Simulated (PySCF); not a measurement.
## B3H3O3: single-point calculation

The run: single-point calculation of B3H3O3, SMILES B1OBOBO1. Method and program: BP86/aug-cc-pVDZ, RKS (PySCF 2.14.0).

The geometry comes from this level: PBE0-D4/def2-TZVP.

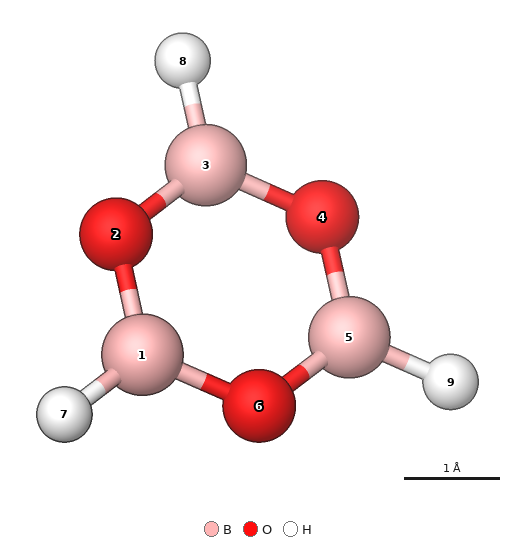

Figure 1. The input geometry (ball-and-stick view, seen at a tilt; atoms are numbered from 1 in the order of the input). Bond lengths as drawn: B–H 1.19 Å and B–O 1.37 Å.

## Input (calc.py)
```python
from pyscf import gto, dft

molecule = gto.M(
    atom='''
B      2.459668     0.218830    -0.802567
O      1.158024    -1.990826    -1.180701
B     -1.298053    -2.216082    -0.382292
O     -2.451731    -0.218074     0.799732
B     -1.161804     1.997252     1.184669
O      1.293707     2.208901     0.380969
H      4.590712     0.408559    -1.497797
H     -2.422440    -4.136044    -0.713372
H     -2.168083     3.727485     2.211169
''',
    max_memory=1860,
    basis='aug-cc-pvdz',
    verbose=3,
    unit='bohr',
)

ks = dft.RKS(molecule, xc='bp86')
ks.grids.level = 1
ks.conv_tol = 1e-10
ks.kernel()
if not ks.converged:
    ks = ks.newton().run(ks.mo_coeff, ks.mo_occ)

e_tot = ks.e_tot
print(f'total energy: {e_tot:.8f} hartree')
```

Launch command:
```bash
OMP_NUM_THREADS=1 python calc.py
```

## The program's output
```
converged SCF energy = -302.313680174379
total energy: -302.31368017 hartree
```

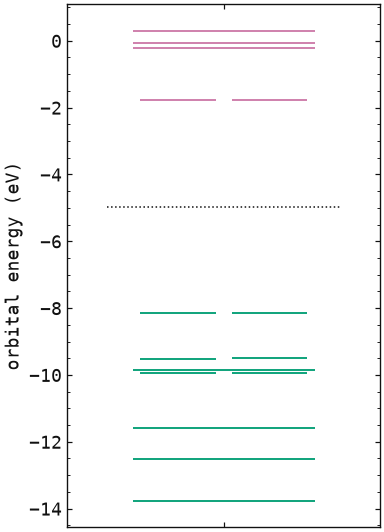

Figure 2. Orbital energies near the frontier; the dotted line parts filled from empty levels, and levels within 0.02 eV of each other stand side by side. Highest filled −8.15 eV, lowest empty −1.77 eV, 6.38 eV apart.

## Key numbers

| quantity | value |
| --- | --- |
| outcome | converged |
| total energy | −302.313680 hartree |
| basis functions | 165 |
| HOMO | −8.15 eV |
| LUMO | −1.77 eV |
| dipole moment | 0.00 D |
| hardware | 1 thread of Arm Neoverse V1, 24 GiB of memory available, shared host |
| wall time | 11 s |
| peak memory | 1.1 GiB |
